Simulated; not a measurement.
CH₄BF: several calculations on one system

### Relaxation

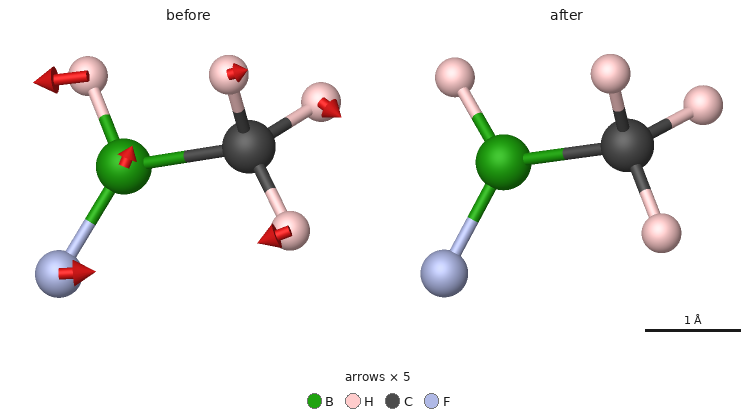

The structure of CH4BF before (left) and after (right) a relaxation, at one scale. The red arrows give the displacements, magnified 5 times.

A ball-and-stick model, seen at a tilt.

The run was meant to prepare an end point of a later path (reaction) calculation, from a guessed geometry; whether the relaxed structure still is that end point isn't judged here.

These are results of RKS r2SCANh-D4/def2-SVP, not measurements. Set-up: no spin polarisation; force threshold 0.03 eV/Å; at most 50 steps.

> Summarise the run.

After 5 geometry steps the energy has fallen by 5.12 kJ/mol. The largest force component goes from 0.88 to 0.0049 eV/Å. An H atom moves most after the best rigid fit: 0.12 Å. By element the largest moves are H 0.12 Å, F 0.08 Å, B 0.05 Å, C 0.02 Å. Near-neighbour distances that change, for instance: B–H 1.188 → 1.212 Å, B–C 1.568 → 1.556 Å. Bond angles that change, for instance: H–B–C 115.3° → 123.4°, H–B–F 120.5° → 116.1°, C–B–F 124.2° → 120.5°.

### Relaxation

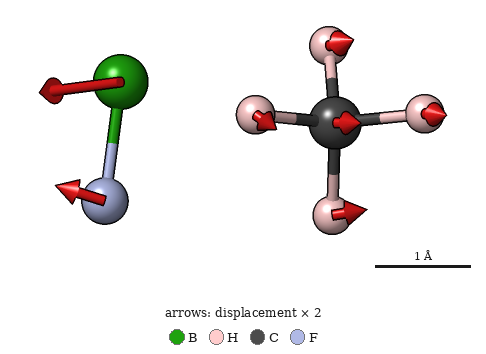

This is a relaxation of CH$_{4}$BF. The starting structure is drawn; red arrows show the displacements, magnified 2 times. The two geometries are superimposed by the best rigid fit.

Style: ball-and-stick. Shown at a tilt.

The run was meant to prepare an end point of a later path (reaction) calculation, from a guessed geometry; whether the relaxed structure still is that end point isn't judged here.

Level of theory: RKS r2SCANh-D4/def2-SVP.

Input file:
```yaml
crystal:
  periodic: [false, false, false]
  atoms:
    - { symbol: B, position_ang: [-0.90779, -0.361373, 0.182434] }
    - { symbol: H, position_ang: [1.183224, 0.249447, 1.17027] }
    - { symbol: C, position_ang: [1.866072, 0.083023, 0.320676] }
    - { symbol: H, position_ang: [1.764944, -0.952165, -0.025012] }
    - { symbol: H, position_ang: [1.628391, 0.775162, -0.493287] }
    - { symbol: H, position_ang: [2.898237, 0.250984, 0.653255] }
    - { symbol: F, position_ang: [-0.794679, -0.04518, -1.038435] }
basis:
  gaussian: { orbitals: def2-SVP }
hamiltonian:
  xc: r2scanh
  dispersion: d4
relax:
  f_tol: 0.03
  max_steps: 50
```

Command:
```bash
dft run input.yaml --threads 1 --pin off --max-ram 2048MiB --backend cpu --events-out ev --progress --plain --runs-dir out
```

Atoms of which element are displaced furthest, and by how much?

Boron: up to 0.66 Å, against 0.28 Å for fluorine.

What happened in the run?

After 15 accepted moves (16 points after the start) the energy has fallen by 0.124 eV. Largest force component: 0.47 eV/Å at the start, 0.017 eV/Å at the end. The line search rejected the trial step at point 13 of the run, counted from 0. The forces were under the threshold at step 6 (counted from 0), but the run went on from there. B1 moves most after the best rigid fit: 0.66 Å. Largest moves by element: B 0.66 Å, F 0.28 Å, H 0.20 Å, C 0.17 Å.

Limits of the set-up: the start holds two separate molecules, 2.4 Å apart at their closest, whose relative position is a soft coordinate.

### Path

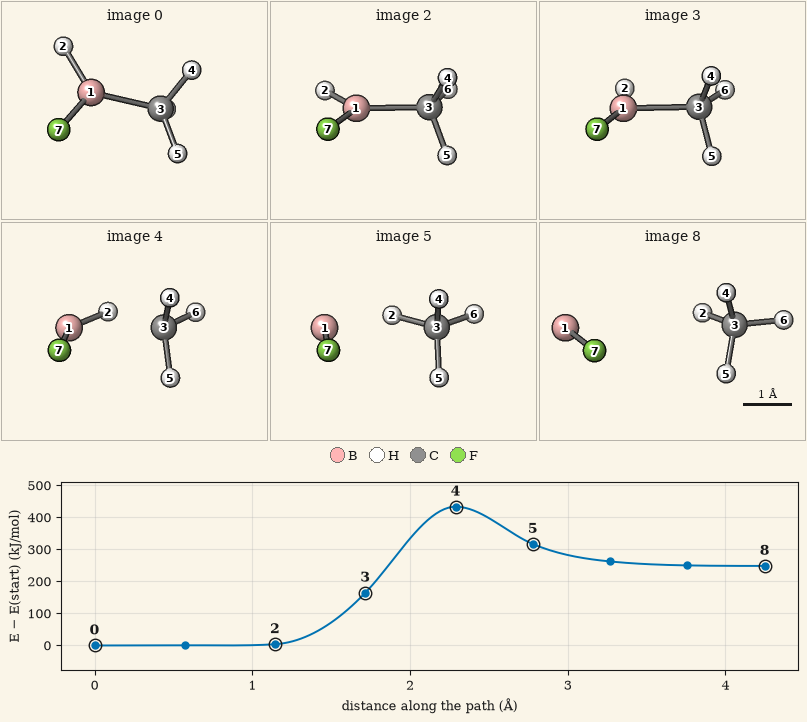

NEB run on CH$_{4}$BF. Images are numbered from 0 (start) to 8 (end). The picture is a ball-and-stick view, seen at a tilt.

Level of theory: RKS r2SCANh-D4/def2-SVP. Settings: 7 movable images; climbing image; force threshold 0.03 eV/Å; iteration limit 60; starting path through a guess of the saddle point.

### Read off the barrier and say what moves.

Breaking: B1–C3 (1.56 → 2.00 at the top → 3.61 Å), B1–H2 (1.21 → 1.23 at the top → 3.18 Å). Forming: H2–C3 (2.44 → 1.50 at the top → 1.10 Å). The highest point, image 4, lies 433.6 kJ/mol above the start and 185.0 kJ/mol above the end; the end is at +248.6 kJ/mol relative to the start. The band converged in 17 iterations, with a climbing image at the top. At the top, the vibrational analysis gives one imaginary mode (1511i cm⁻¹), as a transition state must have.

The run took 4.8 min on 1 thread of Arm Neoverse V1, on a shared host, peak memory 0.13 GiB.
